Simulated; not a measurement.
Single-point calculation of C3H7B (charge −1)

- system: C3H7B, charge −1, multiplicity 2
- method: MP2/def2-SVP, UHF

The geometry was optimised with B3LYP/def2-SVP.

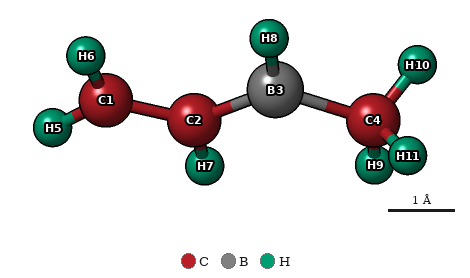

The structure as given in the input (ball-and-stick view, seen at a tilt; atoms are numbered from 1 in the order of the input).

**Input file**
```yaml
crystal:
  periodic: [false, false, false]
  atoms:
    - {symbol: C, position_ang: [-1.925554, 0.463790, 0.989318]}
    - {symbol: C, position_ang: [-0.920521, 0.046862, 0.109664]}
    - {symbol: B, position_ang: [0.580899, 0.114560, 0.240756]}
    - {symbol: C, position_ang: [1.597194, -0.431820, -0.893037]}
    - {symbol: H, position_ang: [-2.996345, 0.353401, 0.765806]}
    - {symbol: H, position_ang: [-1.681385, 0.926239, 1.955685]}
    - {symbol: H, position_ang: [-1.313847, -0.402321, -0.825975]}
    - {symbol: H, position_ang: [1.096589, 0.602316, 1.254030]}
    - {symbol: H, position_ang: [1.073188, -0.836577, -1.782599]}
    - {symbol: H, position_ang: [2.292989, 0.351231, -1.267614]}
    - {symbol: H, position_ang: [2.262191, -1.244782, -0.525634]}
basis:
  gaussian:
    orbitals: def2-SVP
total_charge: -1
magnetization:
  spin_polarized: true
  initial_magnetization: 1
correlation:
  method: mp2
  frozen_orbitals: {B: 1, C: 1, H: 0}
```

Hardware: 1 thread of Arm Neoverse V1, 24 GiB of memory available, shared host.

Command:
```bash
dft run in.yaml --threads 1 --pin off --max-ram 3480MiB --events-out events.jsonl --progress --plain --runs-dir runs
```

**The program's output**
```
Functional definition: HF
  name "HF"
  exchange = exact_x
  correlation = 0
948 factors; integrals over basis functions are off by at most 1.2e-3 eV
mean field evaluation 1: about -3867.2025 eV, gradient 1.6e1 eV
mean field evaluation 2: about -3867.2786 eV, gradient 1.6e1 eV
mean field evaluation 4: about -3869.4221 eV, gradient 2.2e0 eV
mean field evaluation 8: about -3869.5460 eV, gradient 3.8e-1 eV
mean field evaluation 16: about -3869.5535 eV, gradient 2.8e-6 eV
mean field -3869.55345235 eV, -142.2034664963 hartree, gradient 2.8e-6 eV, S^2 0.861520; 0 other end points of the search recorded, 0 dependent functions left out
4 core orbitals not correlated: weight in the atoms' cores, before any rotation towards them, 1.000 or more for the frozen orbitals, at most 0.000 for the correlated occupied ones
reference -3869.55345235 eV, -142.2034664963 hartree; 12, 11 occupied and 75, 76 virtual orbitals, 948 factors
second order -13.68160024 eV of doubles, -0.00000000 eV of singles
Total energy: -3883.23505259 eV, -142.7062560313 hartree
```

**Key numbers**

| quantity | value |
| --- | --- |
| outcome | converged |
| total energy | −142.706256 hartree |
| SCF energy | −142.203466 hartree |
| MP2 energy | −142.706256 hartree |
| correlation energy | −0.502790 hartree |
| basis functions | 91 |
| ⟨S²⟩ | 0.862 |
| SCF solution under orbital rotations | stable |
| wall time | 1.6 s |
| peak memory | 0.16 GiB |

**Notes**

⟨S²⟩ is 0.86 against 0.75 for a pure state: the solution is spin-contaminated.
